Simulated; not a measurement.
# A vibronic line shape

A model of a colour centre with displaced harmonic modes; the modes are chosen for illustration and stand for no material. The left panel shows six vibrations and how strongly an electronic transition excites each, the right one the spectrum that follows at 300 K. The transition without any vibration lies at 1.862 eV (dashed).

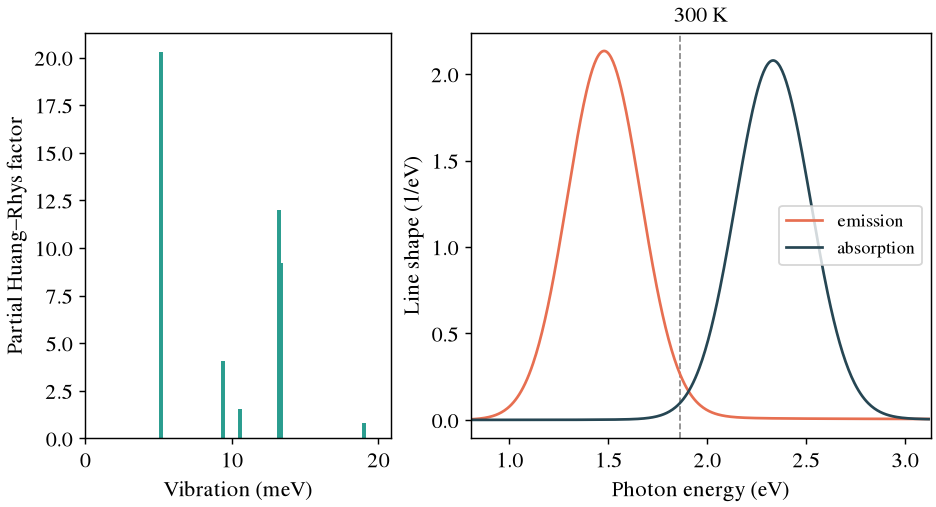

The Huang–Rhys factors add up to 47.94, the mean number of quanta that the transition leaves behind at low temperature. The mode at 13.2 meV carries the largest part of the relaxation energy, which is 0.46 eV in all. At absolute zero the zero-phonon line has a share exp(−47.94) = 1.5 × 10⁻²¹ of the line shape, before the factor of the photon energy that emission and absorption add, so the spectrum is all sideband. Emission peaks at 1.480 eV and absorption at 2.335 eV, on either side of the zero-phonon line.

Unless a measurement is named, the values are calculated.

Measured cost: 0.9 s on 1 thread of Arm Neoverse N1, shared host (sum-sidebands (post-processing)).
